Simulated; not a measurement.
# Band structure of puckered GeSe bilayer in an electric field

Puckered GeSe bilayer; a = 4.316 Å and b = 3.930 Å in the plane. Calculated with the PBE functional (a plane-wave cutoff of 420 eV and 10 × 12 × 1 k-points). The field stands at right angles to the layer. Each panel has its zero at its own valence-band top.

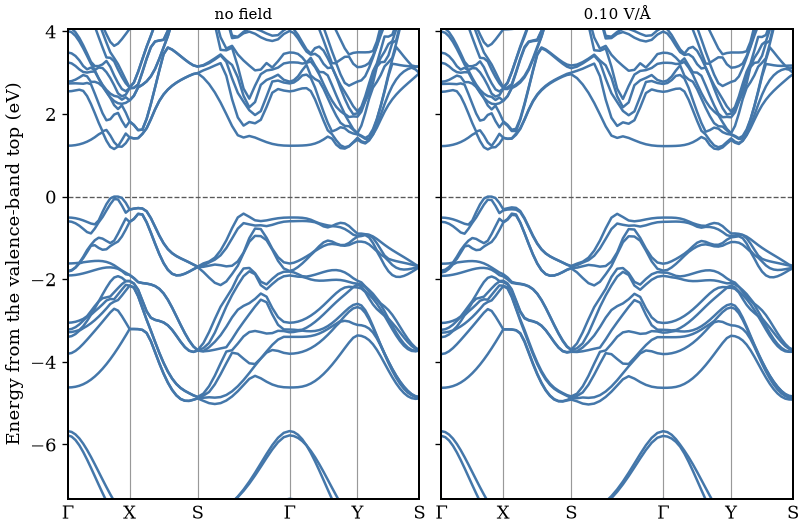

| field | gap on the path (eV) | smallest vertical gap (eV) | valence top | conduction bottom |
| --- | --- | --- | --- | --- |
| no field | 1.15 | 1.15 | between X and Γ (about 25 % of the way from X) | between X and Γ (about 25 % of the way from X) |
| 0.10 V/Å | 1.14 | 1.14 | between X and Γ (about 25 % of the way from X) | between X and Γ (about 25 % of the way from X) |

The gap on this path changes by less than 0.02 eV. Gaps from PBE tend to fall short of measured ones, often by a third or more. The run leaves out spin–orbit coupling, which splits some of these bands by up to a few tenths of an eV.

Measured cost of the runs behind these results (PBE-D3(BJ), GeSe, 8 atoms, k-mesh 10×12×1, cutoff 420 eV), all on 4 threads of Arm Neoverse V1, shared host:

| run | wall time |
| --- | --- |
| SCF, bands and DOS | 1.7 min |
| SCF and bands (altered settings) | 99 s |
